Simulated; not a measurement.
# Ionisation potential and electron affinity of SnSe2/SnSe2 (1T bilayer)

How far do hybrids and GW move each band edge of SnSe2/SnSe2 (1T bilayer) on an absolute scale?

Calculated with an electronic-structure code; density functionals and G0W0, plane waves, PAW, Coulomb interaction cut off across the vacuum.

### Step 1. The structure

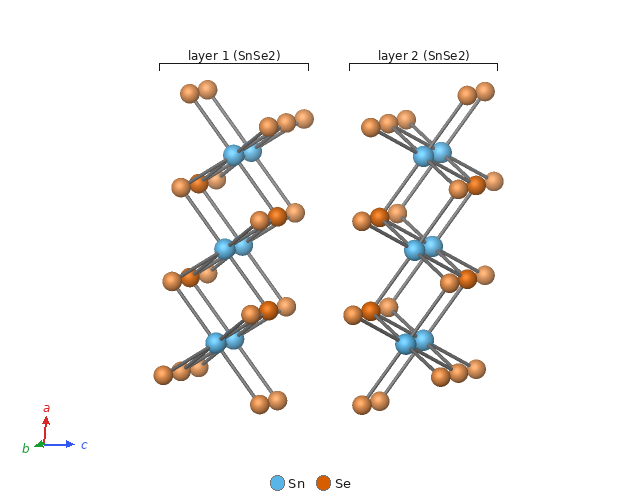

Start, viewed from the side, with the c axis across the page; tin blue, selenium orange. 2×1×1 cells are drawn. Some periodic images of atoms are drawn too.

The cell holds 6 atoms: 2 Sn and 4 Se. Its edges and angles: a = 3.824 Å, b = 3.824 Å, c = 43.500 Å, α = 90.0°, β = 90.0°, γ = 120.0°. Regions: layer 1 (SnSe2), 3 atoms (1 Sn and 2 Se); layer 2 (SnSe2), 3 atoms (1 Sn and 2 Se). Vacuum lies along c.

Coordinates:

```cif
data_structure
_symmetry_space_group_name_H-M 'P 1'
_symmetry_Int_Tables_number 1
_cell_length_a 3.8236
_cell_length_b 3.8236
_cell_length_c 43.5000
_cell_angle_alpha 90.000
_cell_angle_beta 90.000
_cell_angle_gamma 120.000
_cell_volume 550.76
loop_
_atom_site_label
_atom_site_type_symbol
_atom_site_fract_x
_atom_site_fract_y
_atom_site_fract_z
_atom_site_occupancy
Sn1 Sn 0.00000 0.00000 0.42032 1
Se2 Se 0.33333 0.66667 0.45710 1
Se3 Se 0.66667 0.33333 0.38355 1
Sn4 Sn 0.00000 0.00000 0.57968 1
Se5 Se 0.66667 0.33333 0.61645 1
Se6 Se 0.33333 0.66667 0.54290 1
```

The structure was relaxed with PBE-D3(BJ). In the band run's own cell and settings the largest force is 0.09 eV/Å. The runs that relaxed it are not among those shown. The Coulomb interaction is cut off across the vacuum.

### Step 2. PBE, 6×6×1 mesh

The cheap functional maps the bands first; the places of the edges decide which points the dearer methods must see.

This step: DFT, PBE, plane waves, PAW; PAW set soft_1.

Input file input.yaml:

```yaml
crystal:
  lattice:
    - [3.8236047219, 0.0, 0.0]
    - [-1.9118023609, 3.3113388232, 0.0]
    - [0.0, 0.0, 43.5]
  atoms:
    - { symbol: Sn, position: [0.0, 0.0, 0.4203222531] }
    - { symbol: Se, position: [0.3333333333, 0.6666666667, 0.4571002177] }
    - { symbol: Se, position: [0.6666666667, 0.3333333333, 0.3835456328] }
    - { symbol: Sn, position: [0.0, 0.0, 0.5796777469] }
    - { symbol: Se, position: [0.6666666667, 0.3333333333, 0.6164543672] }
    - { symbol: Se, position: [0.3333333333, 0.6666666667, 0.5428997823] }
  periodic: [true, true, false]
kpoints:
  mp_grid: { grid: [6, 6, 1] }
  band_path:
    path:
      - [0, 0, 0]
      - [0.5, 0, 0]
      - [0.3333333333333, 0.3333333333333, 0]
      - [0, 0, 0]
    npoints: 10
hamiltonian:
  xc: pbe
  pseudopotentials: { kind: paw, paw: { folder: soft_1 } }
scf:
  occupations: { method: fermi_dirac, width: 0.02 }
  n_extra_bands: 6
output:
  eigenvalues: true
  forces: true
  stress: true
  write_density: true
  write_potential: true
  elf: true
  volumetric_format: npy
```

Command:

```sh
dft run input.yaml --threads 4 --pin off --max-ram 17510MiB --backend cpu --events-out ev --progress --plain --runs-dir out
```

Numbers of over 12 decimals in the logs are rounded to 6 here.

Output:

```text
scf.n_extra_bands = 6 over 46 filled bands (N_el = 92.0): the run solves 52 bands
Engine: dft, x86_64-unknown-linux-gnu
Pseudopotentials: kind: paw
Pseudopotential: Sn, paw, valence charge 14, recommended cutoff 420 eV (normal), soft_1/Sn.paw
Pseudopotential: Se, paw, valence charge 16, recommended cutoff 420 eV (normal), soft_1/Se.paw
Functional definition: PBE
  parameter kappa = 0.804
  parameter beta = 0.066725
  exchange = pbe_x(kappa = kappa, mu = beta*pi^2/3)
  correlation = pbe_c(beta = beta)
Crystal: 6 atoms, lattice volume = 550.764 Å³
Basis set: ecut = 420 eV, 10753 PW (Γ), exchange–correlation on 54×54×600 points (8 copies of the dense FFT grid, shifted against one another)
Bands: 52, of which v1, the nominal top of the filled ones, is band 46 counted from 1 (45 counted from 0)
Symmetry: 12 space group operations
Space group: P-6m2 (ITA 187), of the structure as read, at distance tolerance 8.2e-5 Å
k-points: 7 of 36 (time reversal used)
Non-local potential: Sn, projectors of the file, l = 0: 2, l = 1: 2, l = 2: 2, l = 3: 1
Non-local potential: Se, projectors of the file, l = 0: 2, l = 1: 2, l = 2: 3, l = 3: 1
PAW form: soft (Blöchl's): semilocal exchange-correlation on the pseudo side does not see the compensation charge
PAW one-centre angular grid: Sn, 590 points (default); XC on 64 Gauss nodes
PAW one-centre angular grid: Se, 590 points (default); XC on 64 Gauss nodes
Initial density: superposition of atomic densities (neutral atoms: chi_scale 0, normalization atom)
Initial wavefunctions: pseudopotential atomic-orbital guess
Functional: x = pbe(κ = 0.804, μ = 0.219515), c = pbe(β = 0.066725)
iter 1 solved again at ethr=2.25e-3 eV; its pass at ethr=3.10e-3 eV (dr2=2.07e0 eV) is discarded
SCF iter   1: F=—  HF=-33927.464652 eV  |F-HF|=—  |Δ(HF+E_count)|=         —  Δρ=1.59e-2  dr2=2.08e0  ethr=2.25e-3  ⟨swp⟩=1.4  Hψ=2380  notcnv=0
preconditioner: auto → Resta (q_TF=auto, 2.025 Å⁻¹)  ε∞=1.6  [insulator: Δε(μ)=0.953 eV  Ē_g=14.672 eV  σ=0.020 eV  W_gap=1.00  n_scr=82 (ndim 8)  ℏωp=11.4 eV  f_vac=0.687  D(μ)=0.00/eV (n_scr^D=0)  ε∞_Penn≈1.6  vacuum switching on, ρ_ref=1.6e-2 e/Å³]
SCF iter   2: F=—  HF=-33926.931950 eV  |F-HF|=—  |Δ(HF+E_count)|=   5.33e-1  Δρ=6.95e-3  dr2=2.79e-1  ethr=2.25e-3  ⟨swp⟩=4.1  Hψ=668  notcnv=0
SCF iter   3: F=—  HF=-33926.900790 eV  |F-HF|=—  |Δ(HF+E_count)|=   3.12e-2  Δρ=3.58e-3  dr2=6.34e-2  ethr=3.03e-4  ⟨swp⟩=3.9  Hψ=665  notcnv=0  defer=10
SCF iter   4: F=—  HF=-33926.901319 eV  |F-HF|=—  |Δ(HF+E_count)|=   5.29e-4  Δρ=1.07e-3  dr2=3.55e-2  ethr=6.89e-5  ⟨swp⟩=4.0  Hψ=592  notcnv=0  defer=10
SCF iter   5: F=—  HF=-33926.903615 eV  |F-HF|=—  |Δ(HF+E_count)|=   2.30e-3  Δρ=9.52e-4  dr2=5.32e-2  ethr=3.86e-5  ⟨swp⟩=4.0  Hψ=563  notcnv=0  defer=10
SCF iter   6: F=—  HF=-33926.899228 eV  |F-HF|=—  |Δ(HF+E_count)|=   4.39e-3  Δρ=3.57e-4  dr2=5.90e-3  ethr=3.86e-5  ⟨swp⟩=3.1  Hψ=499  notcnv=0  defer=10
SCF iter   7: F=—  HF=-33926.898640 eV  |F-HF|=—  |Δ(HF+E_count)|=   5.87e-4  Δρ=9.94e-5  dr2=4.45e-4  ethr=6.42e-6  ⟨swp⟩=2.4  Hψ=512  notcnv=0  defer=10
SCF iter   8: F=—  HF=-33926.898625 eV  |F-HF|=—  |Δ(HF+E_count)|=   1.50e-5  Δρ=1.81e-5  dr2=1.84e-6  ethr=4.84e-7  ⟨swp⟩=2.9  Hψ=500  notcnv=0  defer=10
SCF iter   9: F=—  HF=-33926.898597 eV  |F-HF|=—  |Δ(HF+E_count)|=   2.88e-5  Δρ=1.09e-5  dr2=5.58e-7  ethr=2.00e-9  ⟨swp⟩=3.3  Hψ=836  notcnv=0  defer=10
SCF iter  10: F=—  HF=-33926.898597 eV  |F-HF|=—  |Δ(HF+E_count)|=   1.74e-8  Δρ=4.85e-6  dr2=2.13e-7  ethr=6.06e-10  ⟨swp⟩=3.0  Hψ=763  notcnv=0  defer=10
SCF iter  11: F=-33926.898596 eV  HF=-33926.898596 eV  |F-HF|=3.90e-8  |Δ(HF+E_count)|=   8.47e-8  Δρ=2.22e-6  dr2=3.70e-8  ethr=1.09e-10  ⟨swp⟩=22.3  Hψ=3444  notcnv=0
SCF 1 converged in 11 iterations: F = -33926.898596 eV  dr2 = 3.70e-8
[...]
NSCF: frozen V_eff on 31 k-points
SCF converged after 11 iterations
Free energy (F): -33926.898596 eV
Harris-Foulkes:  -33926.898596 eV  (|F-HF|=3.90e-8)
Internal energy: -33926.898596 eV  (E = F + TS)
E sigma→0 (E₀):  -33926.898596 eV
Entropy (-TS):   -0.000000 eV (-0.000 meV/atom)
Fermi energy:    -5.627624 eV
--- Per-component energies (eV) ---
  E_band       = -2998.165623
  E_kinetic    = 778.887150
  E_local      = -411581.143961  (includes V_loc(G=0)·N_el)
  E_nonlocal   = -1127.318670
  E_hartree    = 205428.735161
  E_xc         = -590.334185
  E_vxc        = -519.862956  (∫ρ·V_xc dr)
  E_paw        = -17263.548732  (= ΣΔE_a)
  E_vpaw       = -1406.226887  (= ΣTr[D̂ρ^β])
  E_aug_tail   = -0.000936  (compensation charges beyond the density's cutoff)
  E_ewald      = 190427.825577
  E_smearing   = -0.000000  (= −TS)
  E_closure    = -0.000000  (closes the sum)
  Σ components = -33926.898596   (vs F -33926.898596, Δ=0.00e0)
--- Forces (eV/Å), atoms counted from 1 ---
  atom   1  Sn    -0.00000000    -0.00000000    -0.02967212
  atom   2  Se    -0.00000000    -0.00000000     0.00235139
  atom   3  Se     0.00000000     0.00000000    -0.09281157
  atom   4  Sn    -0.00000000    -0.00000000     0.02967212
  atom   5  Se     0.00000000     0.00000000     0.09281157
  atom   6  Se    -0.00000000    -0.00000000    -0.00235139
  max |Σ_I F_I| component: 8.67e-18 eV/Å
--- 2D stress c σ (N/m, compression-positive) ---
        2.260369       0.000000       0.000000
        0.000000       2.260369       0.000000
        0.000000       0.000000       0.000000
  P = ½ c Tr σ = 2.2604 N/m
--- Band table (eV; the first three rows and the last of 7) ---
  k-point 0: bands = [... 42 lower, -6.0595, -6.0595, -6.0166, -6.0166, -4.5642, -4.0446, -2.8748, -2.8005, ... 2 higher]
  k-point 1: bands = [... 42 lower, -7.0692, -6.6222, -6.0065, -5.9537, -3.8202, -3.6045, -2.1968, -1.9181, ... 2 higher]
  k-point 2: bands = [... 42 lower, -6.9902, -6.4659, -6.2243, -6.1624, -4.7688, -4.5901, -1.9461, -1.5927, ... 2 higher]
  k-point 6: bands = [... 42 lower, -7.1625, -6.9102, -6.8036, -6.5578, -4.3085, -4.0708, -1.0411, -1.0198, ... 2 higher]
```

It took 9.6 s on 4 threads of AMD EPYC 9R14 (Zen 4), shared host; peak memory 1.5 GiB.

Numbers from this step:

- filled bands: 46
- gap: 0.6261 eV
- valence top at: k = (0.100, 0.000, 0.000)
- conduction bottom at: M
- least direct gap: 0.9677 eV
- cell height: 43.5 Å
- thickness between outer atoms: 10.13 Å
- ionisation potential (top face): 5.943 eV
- electron affinity (top face): 5.317 eV

The gap is indirect, with the least direct gap 0.34 eV higher.

The planar mean of the electrostatic potential energy oscillates, so the rows of the table below give means over windows of 2 Å about each position, cut where the curve ends. Its maxima inside the range that stand out by 2 % of the span (Å: eV): -3.5: -10.4, 0.0: -0.377, 3.5: -10.4. Its minima: -3.9: -11.3, -3.0: -11.3, 3.0: -11.3, 3.9: -11.3.

Table of planar mean of the electrostatic potential energy by height above the sheet's middle; means over each step:

| height above the sheet's middle (Å) | planar mean of the electrostatic potential energy (eV) |
| --- | --- |
| -10 | -6.7e-5 |
| -8 | -0.0232 |
| -6 | -3.28 |
| -4 | -9.97 |
| -2 | -7.71 |
| 0 | -1.15 |
| 2 | -7.71 |
| 4 | -9.97 |
| 6 | -3.28 |
| 8 | -0.0232 |
| 10 | -6.7e-5 |

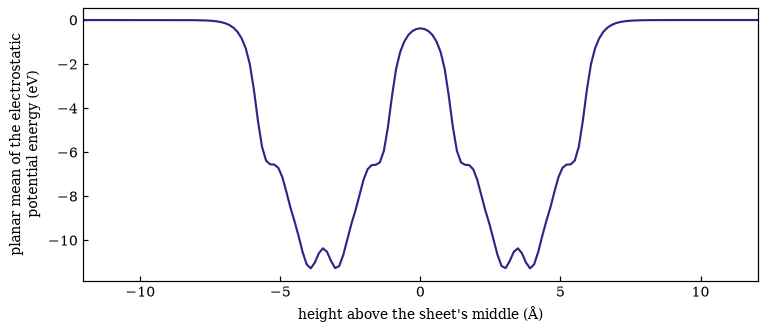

Planar mean of the electrostatic potential energy against height above the sheet's middle.

### Step 3. HSE06, 6×6×1 mesh

HSE06 mixes in a quarter of exact exchange at short range. Exchange couples all pairs of k points, which makes a full band path dear, so levels are read on the mesh and at chosen points.

This step: DFT, HSE06, plane waves, PAW; PAW set soft_1.

Changes to input.yaml since step 2:

```diff
@@ -17,12 +17,12 @@
     path:
-      - [0, 0, 0]
-      - [0.5, 0, 0]
-      - [0.3333333333333, 0.3333333333333, 0]
-      - [0, 0, 0]
-    npoints: 10
+      - [0.0, 0.0, 0.0]
+      - [0.5, 0.0, 0.0]
+      - [0.3333333333, 0.3333333333, 0.0]
+      - [0.1, 0.0, 0.0]
+    npoints: 1
 hamiltonian:
-  xc: pbe
+  xc: hse06
   pseudopotentials: { kind: paw, paw: { folder: soft_1 } }
 scf:
-  occupations: { method: fermi_dirac, width: 0.02 }
+  occupations: { method: fixed }
   n_extra_bands: 6
@@ -30,7 +30 @@
   eigenvalues: true
-  forces: true
-  stress: true
-  write_density: true
-  write_potential: true
-  elf: true
-  volumetric_format: npy
```

Output:

```text
[...]
davidson cushion auto → on  (no smearing: the cushion is to keep the highest requested band from converging to the state above it; pin scf.eigensolver.cushion to override)
Crystal: 6 atoms, lattice volume = 550.764 Å³
Basis set: ecut = 420 eV, 10753 PW (Γ)
Bands: 52, of which v1, the nominal top of the filled ones, is band 46 counted from 1 (45 counted from 0)
[... 1 set-up line left out ...]
[...]
k-points: 7 of 36 (time reversal used)
[...]
SCF iter   8: F=-33926.903994 eV  HF=-33926.903992 eV  |F-HF|=1.39e-6  |Δ(HF+E_count)|=   1.27e-5  Δρ=3.01e-5  dr2=2.32e-6  ethr=1.32e-7  ⟨swp⟩=3.9  Hψ=933  notcnv=0
SCF 1 stopped early in 8 iterations: F = -33926.903994 eV  dr2 = 2.32e-6
[...]
NSCF: frozen V_eff on 4 k-points
hybrid SCF converged: 2 outer / 9 inner (+8 warm-up), last move |dexx| = 3.66e-6 eV, tail = 2.57e-7 eV
Stability not checked: this state was not tested for a lower state beside it, because the functional holds exact exchange (a hybrid, or Hartree-Fock), whose exchange loop this test does not read (fock_operator; see scf.lower_state_search)
Free energy (F): -33941.136830 eV
Frozen-core exchange: fock
[...]
Internal energy: -33941.136830 eV  (E = F + TS)
E sigma→0 (E₀):  -33941.136830 eV
Fermi energy:    -6.495285 eV
[...]
--- Band table (eV; the first three rows and the last of 7) ---
  k-point 0: bands = [... 42 lower, -6.6076, -6.6076, -6.5622, -6.5622, -4.3681, -3.8282, -2.6099, -2.5305, ... 2 higher]
  k-point 1: bands = [... 42 lower, -7.7307, -7.2546, -6.5509, -6.4953, -3.6051, -3.3757, -1.9048, -1.5982, ... 2 higher]
  k-point 2: bands = [... 42 lower, -7.6577, -7.0898, -6.7907, -6.7256, -4.6352, -4.4433, -1.6379, -1.2621, ... 2 higher]
  k-point 6: bands = [... 42 lower, -7.8317, -7.5570, -7.4482, -7.1702, -4.1246, -3.8612, -0.7040, -0.6520, ... 2 higher]
  the weakly bound empty levels are not read free of the cell's end (exact_exchange)
```

The job ended after 2.8 min (4 threads; peak memory 9.2 GiB; 10 min of CPU time).

Numbers from this step:

- gap: 1.251 eV
- valence top at: k = (0.100, 0.000, 0.000)
- conduction bottom at: M
- least direct gap: 1.629 eV
- cell height: 43.5 Å
- thickness between outer atoms: 10.13 Å
- ionisation potential (top face): 6.485 eV
- electron affinity (top face): 5.233 eV
- exact-exchange fraction: 0.25

The gap stands +0.63 eV against PBE.

### Step 4. G0W0@PBE, 374 bands, 6×6×1 mesh

Now the one-shot GW correction: screening in the RPA, then the self-energy of the levels asked for. This step takes PAW set soft_1 files.

This step: G0W0 on PBE, plane waves, PAW; PAW set soft_1.

Changes to input.yaml since step 3:

```diff
@@ -15,11 +15,4 @@
   mp_grid: { grid: [6, 6, 1] }
-  band_path:
-    path:
-      - [0.0, 0.0, 0.0]
-      - [0.5, 0.0, 0.0]
-      - [0.3333333333, 0.3333333333, 0.0]
-      - [0.1, 0.0, 0.0]
-    npoints: 1
 hamiltonian:
-  xc: hse06
+  xc: pbe
   pseudopotentials: { kind: paw, paw: { folder: soft_1 } }
@@ -27,4 +20,7 @@
   occupations: { method: fixed }
-  n_extra_bands: 6
-output:
-  eigenvalues: true
+gw:
+  n_empty_bands: 328
+  ecut_chi: 41
+  qp_bands: [v2, c2]
+  qp_kpoints: band_edges
+  screening: { model: contour_deformation }
```

Output:

```text
[...]
Crystal: 6 atoms, lattice volume = 550.764 Å³
Basis set: ecut = 420 eV, 10753 PW (Γ)
Bands: 56, of which v1, the nominal top of the filled ones, is band 46 counted from 1 (45 counted from 0)
[... 1 set-up line left out ...]
[...]
k-points: 7 of 36 (time reversal used)
[...]
1    48     -3.6043   -11.8143    -2.9066   -15.5369  0.7345    -2.7638    -2.7883  root
[...]
5    45     -6.7111   -16.9165     2.2748   -14.3945  0.7044    -6.9611    -6.9582  root
     5    46     -6.3308   -17.2014     2.1175   -14.8913  0.7184    -6.5248    -6.5234  root
     5    47     -4.4354   -11.2094    -2.6251   -14.5517  0.7421    -3.7016    -3.7182  root
     5    48     -4.2114   -11.5736    -2.7095   -15.0493  0.7367    -3.4234    -3.4451  root
[key lines of the parts left out:]
SCF converged after 11 iterations
Free energy (F): -33926.898542 eV
Fermi energy:    -5.953541 eV
```

It took 2.9 min on 4 threads; peak memory 4.8 GiB.

Numbers from this step:

- bands summed: 374
- plane waves in the screening matrix: 267
- G0W0 gap on the mesh: 1.364 eV
- k of the valence top: 0, 0.1667, 0
- k of the conduction bottom: 0, -0.5, 0
- starting gap on the mesh: 0.6366 eV
- least direct G0W0 gap on the computed points: 1.744 eV

The gap on the mesh goes from 0.64 eV to 1.36 eV, a correction of +0.73 eV. Between the two edge states, bare exchange in place of the xc potential would open the gap by 5.04 eV, and correlation takes back 4.31 eV.

### Step 5. G0W0@PBE, 858 bands, 6×6×1 mesh

Bands and screening cutoff are moved together, since each hides the error of the other.

Changes to input.yaml since step 4:

```diff
@@ -20,5 +20,6 @@
   occupations: { method: fixed }
+  convergence: { dr2_threshold: 1.0e-10 }
 gw:
-  n_empty_bands: 328
-  ecut_chi: 41
+  n_empty_bands: 812
+  ecut_chi: 75.0
   qp_bands: [v2, c2]
```

Output:

```text
[...]
Crystal: 6 atoms, lattice volume = 550.764 Å³
Basis set: ecut = 420 eV, 10753 PW (Γ)
Bands: 56, of which v1, the nominal top of the filled ones, is band 46 counted from 1 (45 counted from 0)
[... 1 set-up line left out ...]
[...]
k-points: 7 of 36 (time reversal used)
[...]
1    48     -3.6043   -11.8143    -3.2200   -15.5369  0.7299    -3.0934    -3.1018  root
[...]
5    45     -6.7111   -16.9165     2.0273   -14.3945  0.6992    -7.2178    -7.2058  root
     5    46     -6.3308   -17.2014     1.8445   -14.8913  0.7129    -6.8054    -6.7963  root
     5    47     -4.4354   -11.2094    -2.9146   -14.5517  0.7376    -4.0026    -4.0077  root
     5    48     -4.2114   -11.5736    -3.0099   -15.0494  0.7320    -3.7388    -3.7456  root
[key lines of the parts left out:]
SCF converged after 13 iterations
Free energy (F): -33926.898542 eV
Fermi energy:    -5.953554 eV
```

The job ended after 18 min (4 threads; peak memory 14 GiB; 71 min of CPU time).

Numbers from this step:

| Quantity | Value |
| --- | --- |
| bands summed | 858 |
| plane waves in the screening matrix | 823 |
| G0W0 gap on the mesh | 1.399 eV |
| k of the valence top | 0, 0.1667, 0 |
| k of the conduction bottom | 0, -0.5, 0 |
| starting gap on the mesh | 0.6366 eV |
| least direct G0W0 gap on the computed points | 1.758 eV |

Against the run with 6×6×1 mesh, 328 empty bands, screening to 41 eV, PAW set soft_1 files, the gap moves by +0.03 eV.

### Step 6. Edges on one scale

Energies in eV below the vacuum level of the top face. Times are wall times on 4 threads of AMD EPYC 9R14 (Zen 4), shared host, good to a factor of about two.

| level | mesh | ionisation potential | electron affinity | difference | time |
| --- | --- | --- | --- | --- | --- |
| PBE | 6×6×1 | 5.94 | 5.32 | 0.63 | 9.6 s |
| HSE06 | 6×6×1 | 6.48 | 5.23 | 1.25 | 2.8 min |
| G0W0@PBE, 374 bands | 6×6×1 | 6.07 | 4.70 | 1.36 | 2.9 min |
| G0W0@PBE, 858 bands | 6×6×1 | 6.36 | 4.96 | 1.40 | 18 min |

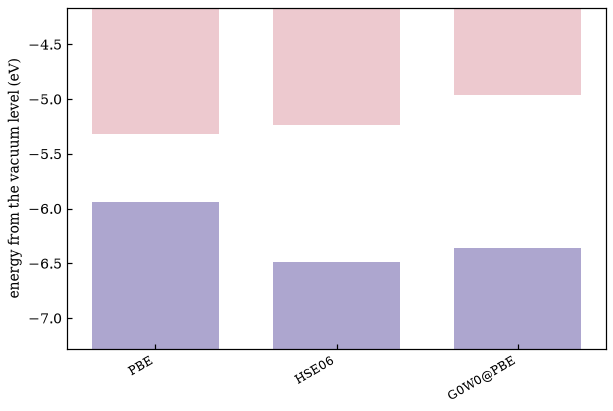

Valence (lower) and conduction (upper) bands against the vacuum level.

### Step 7. What came out

- PBE: IP 5.94 eV, EA 5.32 eV
- HSE06: IP 6.48 eV, EA 5.23 eV
- G0W0@PBE, 858 bands (short of the band limit): IP 6.36 eV, EA 4.96 eV
- estimated G0W0 limit: IP 6.59 eV, EA 5.17 eV
- known limits: not at the basis limit; coarse mesh for a sheet; no spin-orbit coupling

What this shows: From 374 to 858 bands the ionisation potential grows by +0.29 eV while the gap changes by +0.03 eV. A line in one over the bands estimates limits of 6.59 eV and 5.17 eV. Absolute G0W0 levels, the valence edge above all, usually converge more slowly with bands than the gap, and all values hold for this one mesh. The mesh in the plane is coarse for a sheet; gap and any exciton binding can still move on denser ones. The many-body steps are scalar-relativistic: spin-orbit coupling is not in them.

[Paths, hosts, dates, memory and timing lines, banners, echoed tables and standing remarks are left out of the program output.]

[Logs are printed without paths, hosts, clocks, repeated set-up lines and the standing remarks that a program may print on its own settings, such as how far it seeks lower states.]

[Runs of the session that timed out or met a known fault of the program may be left out.]

[Cells called generated may have been cut or substituted from an entry of the Crystallography Open Database or the Materials Project.]

[Hosts, paths, dates, database ids (printed as entryN), source tags and the programs' standing remarks are cut or masked in the printed files.]
